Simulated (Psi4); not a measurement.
Interaction calculation of AlBH₃OF₃ (part 2 of 2)

Continued. System: AlBH₃OF₃. Method: SAPT0/def2-TZVP, RHF (Psi4 1.11). The geometry comes from this level: GFN2-xTB.

Geometry of the input (Å):
```
O  0.6756  -1.4501  -1.4317
Al 1.2372  -0.4672  -0.2418
F  1.1349  -0.8871  1.3669
H  0.4159  -2.0292  -2.1319
H  2.1985  0.6328  -0.5833
F  -2.5974  0.9831  0.2898
B  -1.4155  1.0681  0.8169
F  -0.4278  0.6999  0.0149
H  -1.2215  1.4497  1.9001
```

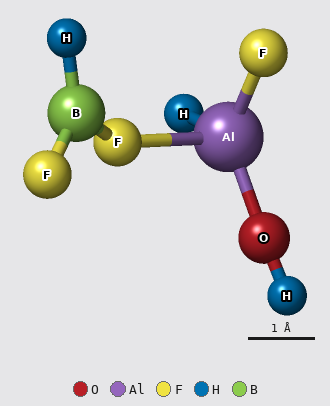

Figure 1. The structure (ball-and-stick view, seen at a tilt). Sticks mark near contacts.

**Output, continued**
```
       Center              X                  Y                   Z               Mass
    ------------   -----------------  -----------------  -----------------  -----------------
      Gh(O)           0.675650000000    -1.450130000000    -1.431720000000    15.994914619570
      Gh(AL)          1.237160000000    -0.467190000000    -0.241770000000    26.981538530000
      Gh(F)           1.134930000000    -0.887090000000     1.366920000000    18.998403162730
      Gh(H)           0.415950000000    -2.029240000000    -2.131890000000     1.007825032230
      Gh(H)           2.198530000000     0.632770000000    -0.583250000000     1.007825032230
         F           -2.597410000000     0.983110000000     0.289840000000    18.998403162730
         B           -1.415510000000     1.068130000000     0.816910000000    11.009305360000
         F           -0.427840000000     0.699950000000     0.014850000000    18.998403162730
         H           -1.221460000000     1.449690000000     1.900110000000     1.007825032230

  Running in c1 symmetry.

  Rotational constants: A =      0.15544  B =      0.05004  C =      0.04227 [cm^-1]
  Rotational constants: A =   4659.99018  B =   1500.06643  C =   1267.25044 [MHz]
  Nuclear repulsion =   62.431488400018523

  Charge       = 0
  Multiplicity = 1
  Electrons    = 24
  Nalpha       = 12
  Nbeta        = 12

  ==> Iterations <==

                           Total Energy        Delta E     RMS |[F,P]|

   @DF-RHF iter SAD:  -223.42915042793464   -2.23429e+02   0.00000e+00
   @DF-RHF iter   1:  -224.31929930111824   -8.90149e-01   1.83396e-03 ADIIS/DIIS
   @DF-RHF iter   2:  -224.34959142701689   -3.02921e-02   1.17904e-03 ADIIS/DIIS
   @DF-RHF iter   3:  -224.36502644651804   -1.54350e-02   7.31285e-05 DIIS
   @DF-RHF iter   4:  -224.36522808597948   -2.01639e-04   1.44822e-05 DIIS
   @DF-RHF iter   5:  -224.36523540338004   -7.31740e-06   5.06108e-06 DIIS
   @DF-RHF iter   6:  -224.36523607537862   -6.71999e-07   1.78613e-06 DIIS
   @DF-RHF iter   7:  -224.36523614967470   -7.42961e-08   4.32618e-07 DIIS
   @DF-RHF iter   8:  -224.36523615573020   -6.05550e-09   8.41191e-08 DIIS
   @DF-RHF iter   9:  -224.36523615606211   -3.31909e-10   1.28579e-08 DIIS
   @DF-RHF iter  10:  -224.36523615606990   -7.78755e-12   2.56562e-09 DIIS
  Energy and wave function converged.

  ==> Post-Iterations <==

    Orbital Energies [Eh]
    ---------------------

    Doubly Occupied:

       1A    -26.321317     2A    -26.312732     3A     -7.715230
       4A     -1.655900     5A     -1.615650     6A     -0.831813
       7A     -0.764937     8A     -0.751213     9A     -0.719906
      10A     -0.662016    11A     -0.653148    12A     -0.570433

    Virtual:

      13A      0.079726    14A      0.103808    15A      0.123808
      16A      0.126690    17A      0.143787    18A      0.168021
      19A      0.180671    20A      0.221182    21A      0.232109
      22A      0.270402    23A      0.281196    24A      0.297864
      25A      0.343044    26A      0.389016    27A      0.407913
      28A      0.412237    29A      0.440986    30A      0.448847
      31A      0.471530    32A      0.494151    33A      0.506927
      34A      0.530661    35A      0.556043    36A      0.572844
      37A      0.583499    38A      0.628902    39A      0.643278
      40A      0.671529    41A      0.680587    42A      0.703920
      43A      0.715062    44A      0.771373    45A      0.798126
      46A      0.806756    47A      0.821482    48A      0.839315
      49A      0.883640    50A      0.908155    51A      0.934752
      52A      0.953133    53A      0.962208    54A      1.001619
      55A      1.029450    56A      1.054865    57A      1.066466
      58A      1.091580    59A      1.122132    60A      1.157333
      61A      1.195625    62A      1.220457    63A      1.279255
      64A      1.291002    65A      1.360250    66A      1.369785
      67A      1.415880    68A      1.444122    69A      1.465921
      70A      1.497326    71A      1.591652    72A      1.654753
      73A      1.662894    74A      1.775676    75A      1.790297
      76A      1.818329    77A      1.864487    78A      1.887977
      79A      1.923910    80A      1.937435    81A      1.951774
      82A      1.975888    83A      1.978436    84A      1.992839
      85A      2.033047    86A      2.046158    87A      2.070589
      88A      2.127839    89A      2.172786    90A      2.293953
      91A      2.314245    92A      2.339502    93A      2.353967
      94A      2.378775    95A      2.412497    96A      2.418664
      97A      2.442834    98A      2.481791    99A      2.498342
     100A      2.533838   101A      2.541548   102A      2.546021
     103A      2.582141   104A      2.609000   105A      2.695210
     106A      2.720088   107A      2.797870   108A      2.820577
     109A      2.923266   110A      2.960433   111A      3.005973
     112A      3.021989   113A      3.044387   114A      3.070929
     115A      3.113494   116A      3.127614   117A      3.144075
     118A      3.191909   119A      3.217791   120A      3.282827
     121A      3.341162   122A      3.373461   123A      3.475501
     124A      3.557270   125A      3.567490   126A      3.602091
     127A      3.779075   128A      3.807952   129A      3.907874
     130A      4.030174   131A      4.057720   132A      4.099459
     133A      4.261511   134A      4.358205   135A      4.413339
     136A      4.479182   137A      4.519793   138A      4.717590
     139A      4.948584   140A      5.268120   141A      5.515701
     142A      6.446434   143A      6.448687   144A      6.501048
     145A      6.522809   146A      6.903934   147A      6.918893
     148A      7.366823   149A      7.373397   150A      7.385994
     151A      7.388292   152A      7.407313   153A      7.465333
     154A      7.559144   155A      7.568779   156A      7.600431
     157A      7.624272   158A      7.643109   159A      7.690784
     160A      7.698419   161A      7.792251   162A      7.885210
     163A      7.909389   164A      7.948918   165A      8.112465
     166A      8.631980   167A      8.632258   168A      8.655239
     169A      8.668495   170A      8.682235   171A      8.691631
     172A      8.842397   173A      8.860522   174A      8.907931
     175A      8.931653   176A      8.986579   177A      9.044498
     178A      9.097187   179A      9.359477   180A      9.427972
     181A      9.441901   182A      9.472554   183A      9.502850
     184A      9.560420   185A      9.598733   186A      9.657926
     187A      9.812338   188A      9.838834   189A     10.140057
     190A     10.260311   191A     11.266606   192A     11.291686
     193A     11.636018   194A     12.579435   195A     12.604085
     196A     12.798609   197A     12.849479   198A     13.029166
     199A     14.710463   200A     16.297121   201A     19.065026
     202A     24.585433   203A     32.240288   204A     32.250456
     205A     32.538688   206A     58.922088   207A     59.120715
     208A     92.504665   209A    126.377401   210A    163.914032

    Final Occupation by Irrep:
              A
    DOCC [    12 ]
    NA   [    12 ]
    NB   [    12 ]

  @DF-RHF Final Energy:  -224.36523615606990

   => Energetics <=

    Nuclear Repulsion Energy =             62.4314884000185231
    One-Electron Energy =                -436.4448589775769278
    Two-Electron Energy =                 149.6481344214885212
    Total Energy =                       -224.3652361560698978

Computation Completed

Properties will be evaluated at   0.000000,   0.000000,   0.000000 [a0]

Properties computed using the SCF density matrix

 Multipole Moments:

 ------------------------------------------------------------------------------------
     Multipole            Electronic (a.u.)      Nuclear  (a.u.)        Total (a.u.)
 ------------------------------------------------------------------------------------

 L = 1.  Multiply by 2.5417464519 to convert [e a0] to [Debye]
 Dipole X            :         67.1585738          -67.1349017            0.0236721
 Dipole Y            :        -41.2880708           41.4565850            0.1685141
 Dipole Z            :        -15.9951593           16.4913942            0.4962350
 Magnitude           :                                                    0.5246013

 ------------------------------------------------------------------------------------

	total time  =          3 seconds =       0.05 minutes
  Constructing Basis Sets for SAPT...

   => Loading Basis Set <=

    Name: (DEF2-TZVP AUX)
    Role: RIFIT
    Keyword: DF_BASIS_SAPT

   => Loading Basis Set <=

    Name: (DEF2-TZVP AUX)
    Role: JKFIT
    Keyword: DF_BASIS_ELST

  //>>>>>>>>>>>>>>>>>>>>>>>>>>>>>>>>>>>//
  //               SAPT0               //
  //<<<<<<<<<<<<<<<<<<<<<<<<<<<<<<<<<<<//

        SAPT0
     6 June 2009

      Orbital Information
  --------------------------
    NSO        =       210
    NMO        =       210
    NRI        =       538
    NRI (Elst) =       565
    NOCC A     =        16
    NOCC B     =        12
    FOCC A     =         7
    FOCC B     =         3
    NVIR A     =       194
    NVIR B     =       198

    Elst10,r            =    -0.030502872202 [Eh]
    Exch10              =     0.037888661966 [Eh]
    Exch10 (S^2)        =     0.037473357594 [Eh]

    Maxiter = 50
    CPHF R converge = 1.000000E-08

    Iter     Energy [mEh]          dE [mEh]         Residual      Time [s]
       1     -12.27655195      12.276551952     1.420528e-02             1
       2     -14.58698919       2.310437242     3.367051e-03             1
       3     -14.56200839      -0.024980801     1.387579e-03             1
       4     -14.50943480      -0.052573592     3.364548e-04             1
       5     -14.51471180       0.005276998     1.150489e-04             1
       6     -14.51665751       0.001945706     2.627905e-05             1
       7     -14.51627556      -0.000381942     9.230108e-06             1
       8     -14.51613328      -0.000142282     2.670617e-06             1
       9     -14.51616252       0.000029242     8.541221e-07             1
      10     -14.51616870       0.000006178     1.811642e-07             1
      11     -14.51616569      -0.000003006     3.409146e-08             1
      12     -14.51616600       0.000000301     6.690636e-09             2

    CHF Iterations converged

    Maxiter = 50
    CPHF R converge = 1.000000E-08

    Iter     Energy [mEh]          dE [mEh]         Residual      Time [s]
       1     -23.81346126      23.813461264     3.313569e-02             0
       2     -28.56897866       4.755517397     1.458157e-02             0
       3     -29.54695408       0.977975419     3.168057e-03             0
       4     -29.53122153      -0.015732548     7.308097e-04             0
       5     -29.48865144      -0.042570094     1.533038e-04             0
       6     -29.49044228       0.001790845     6.405137e-05             0
       7     -29.49249129       0.002049005     1.708226e-05             0
       8     -29.49228703      -0.000204253     4.106023e-06             0
       9     -29.49219290      -0.000094139     8.146007e-07             0
      10     -29.49221922       0.000026324     1.365124e-07             0
      11     -29.49221740      -0.000001821     3.241868e-08             0
      12     -29.49221714      -0.000000255     7.288966e-09             1

    CHF Iterations converged

    Ind20,r (A<-B)      =    -0.014516165996 [Eh]
    Ind20,r (B<-A)      =    -0.029492217144 [Eh]
    Ind20,r             =    -0.044008383140 [Eh]
    Exch-Ind20,r (A<-B) =     0.014835992055 [Eh]
    Exch-Ind20,r (B<-A) =     0.015731860674 [Eh]
    Exch-Ind20,r        =     0.030567852729 [Eh]
    Disp20              =    -0.008605188847 [Eh]
    Disp20 (SS)         =    -0.004302594423 [Eh]
    Disp20 (OS)         =    -0.004302594423 [Eh]
    Exch-Disp20         =     0.002002871177 [Eh]
    Exch-Disp20 (SS)    =     0.001198934740 [Eh]
    Exch-Disp20 (OS)    =     0.000803936437 [Eh]

    SAPT Results
  --------------------------------------------------------------------------------------------------------
    Electrostatics                -30.50287220 [mEh]     -19.14084128 [kcal/mol]     -80.08527993 [kJ/mol]
      Elst10,r                    -30.50287220 [mEh]     -19.14084128 [kcal/mol]     -80.08527993 [kJ/mol]

    Exchange                       37.88866197 [mEh]      23.77549433 [kcal/mol]      99.47666829 [kJ/mol]
      Exch10                       37.88866197 [mEh]      23.77549433 [kcal/mol]      99.47666829 [kJ/mol]
      Exch10(S^2)                  37.47335759 [mEh]      23.51488690 [kcal/mol]      98.38628681 [kJ/mol]

    Induction                     -16.96882109 [mEh]     -10.64809599 [kcal/mol]     -44.55163362 [kJ/mol]
      Ind20,r                     -44.00838314 [mEh]     -27.61567735 [kcal/mol]    -115.54399401 [kJ/mol]
      Exch-Ind20,r                 30.56785273 [mEh]      19.18161718 [kcal/mol]      80.25588628 [kJ/mol]
      delta HF,r (2)               -3.52829067 [mEh]      -2.21403582 [kcal/mol]      -9.26352589 [kJ/mol]

    Dispersion                     -6.60231767 [mEh]      -4.14301689 [kcal/mol]     -17.33438265 [kJ/mol]
      Disp20                       -8.60518885 [mEh]      -5.39983753 [kcal/mol]     -22.59292020 [kJ/mol]
      Exch-Disp20                   2.00287118 [mEh]       1.25682064 [kcal/mol]       5.25853755 [kJ/mol]
      Disp20 (SS)                  -4.30259442 [mEh]      -2.69991876 [kcal/mol]     -11.29646010 [kJ/mol]
      Disp20 (OS)                  -4.30259442 [mEh]      -2.69991876 [kcal/mol]     -11.29646010 [kJ/mol]
      Exch-Disp20 (SS)              1.19893474 [mEh]       0.75234291 [kcal/mol]       3.14780273 [kJ/mol]
      Exch-Disp20 (OS)              0.80393644 [mEh]       0.50447773 [kcal/mol]       2.11073483 [kJ/mol]

  Total HF                         -9.58303132 [mEh]      -6.01344294 [kcal/mol]     -25.16024527 [kJ/mol]
  Total SAPT0                     -16.18534899 [mEh]     -10.15645983 [kcal/mol]     -42.49462792 [kJ/mol]

  Special recipe for scaled SAPT0 (see Manual):
    Electrostatics sSAPT0         -30.50287220 [mEh]     -19.14084128 [kcal/mol]     -80.08527993 [kJ/mol]
    Exchange sSAPT0                37.88866197 [mEh]      23.77549433 [kcal/mol]      99.47666829 [kJ/mol]
    Induction sSAPT0              -15.94119687 [mEh]     -10.00325206 [kcal/mol]     -41.85360662 [kJ/mol]
    Dispersion sSAPT0              -6.53498553 [mEh]      -4.10076533 [kcal/mol]     -17.15760215 [kJ/mol]
  Total sSAPT0                    -15.09039264 [mEh]      -9.46936434 [kcal/mol]     -39.61982041 [kJ/mol]
  --------------------------------------------------------------------------------------------------------

	total time  =          6 seconds =       0.10 minutes

Warning! sapt0 does not have an associated derived wavefunction. The returned wavefunction is the dimer SCF wavefunction.

[set-up sections that repeat, and orbital energies of the middle runs, are left out above]
```

**Standard output**
```
sapt0 energy: -0.0161853490 Eh
CURRENT ENERGY                                     -0.0161853490
CURRENT REFERENCE ENERGY                         -224.3652361561
DD SOLVATION ENERGY                                 0.0000000000
HF KINETIC ENERGY                                 224.2942617798
HF POTENTIAL ENERGY                              -448.6594979359
HF TOTAL ENERGY                                  -224.3652361561
HF VIRIAL RATIO                                     2.0003164342
NUCLEAR REPULSION ENERGY                           62.4314884000
ONE-ELECTRON ENERGY                              -436.4448589776
PCM POLARIZATION ENERGY                             0.0000000000
PE ENERGY                                           0.0000000000
SAPT ALPHA                                          0.0000000000
SAPT CT ENERGY                                     -0.0134405304
SAPT DISP ENERGY                                   -0.0066023177
SAPT DISP20 ENERGY                                 -0.0086051888
SAPT ELST ENERGY                                   -0.0305028722
SAPT ELST10,R ENERGY                               -0.0305028722
SAPT ENERGY                                         0.0000000000
SAPT EXCH ENERGY                                    0.0378886620
SAPT EXCH-DISP20 ENERGY                             0.0020028712
SAPT EXCH-IND20,R ENERGY                            0.0305678527
SAPT EXCH10 ENERGY                                  0.0378886620
SAPT EXCH10(S^2) ENERGY                             0.0374733576
SAPT EXCHSCAL                                       1.0000000000
SAPT EXCHSCAL1                                      1.0110826571
SAPT EXCHSCAL3                                      1.0336178083
SAPT HF TOTAL ENERGY                               -0.0095830313
SAPT HF(2) ALPHA=0.0 ENERGY                        -0.0035282907
SAPT HF(2) ENERGY                                  -0.0035282907
SAPT IND ENERGY                                    -0.0169688211
SAPT IND20,R ENERGY                                -0.0440083831
SAPT SAME-SPIN DISP20 ENERGY                       -0.0043025944
SAPT SAME-SPIN EXCH-DISP20 ENERGY                   0.0011989347
SAPT TOTAL ENERGY                                  -0.0161853490
SAPT0 DISP ENERGY                                  -0.0066023177
SAPT0 ELST ENERGY                                  -0.0305028722
SAPT0 EXCH ENERGY                                   0.0378886620
SAPT0 IND ENERGY                                   -0.0169688211
SAPT0 TOTAL ENERGY                                 -0.0161853490
SAPT2 DISP ENERGY                                  -0.0066023177
SCF ITERATION ENERGY                             -224.3652361561
SCF ITERATIONS                                     10.0000000000
SCF TOTAL ENERGY                                 -224.3652361561
SCS-SAPT0 DISP ENERGY                              -0.0062468050
SCS-SAPT0 ELST ENERGY                              -0.0305028722
SCS-SAPT0 EXCH ENERGY                               0.0378886620
SCS-SAPT0 IND ENERGY                               -0.0169688211
SCS-SAPT0 TOTAL ENERGY                             -0.0158298363
SSAPT0 DISP ENERGY                                 -0.0065349855
SSAPT0 ELST ENERGY                                 -0.0305028722
SSAPT0 EXCH ENERGY                                  0.0378886620
SSAPT0 IND ENERGY                                  -0.0159411969
SSAPT0 TOTAL ENERGY                                -0.0150903926
TWO-ELECTRON ENERGY                               149.6481344215
```

**Summary**

| quantity | value |
| --- | --- |
| outcome | converged |
| SCF energy | −641.974316 hartree |
| basis functions | 210 |
| wall time | 15 s |
| peak memory | 0.51 GiB |

Hardware: one thread of Intel Xeon at 2.6 GHz (Ice Lake). The host was shared with other jobs.
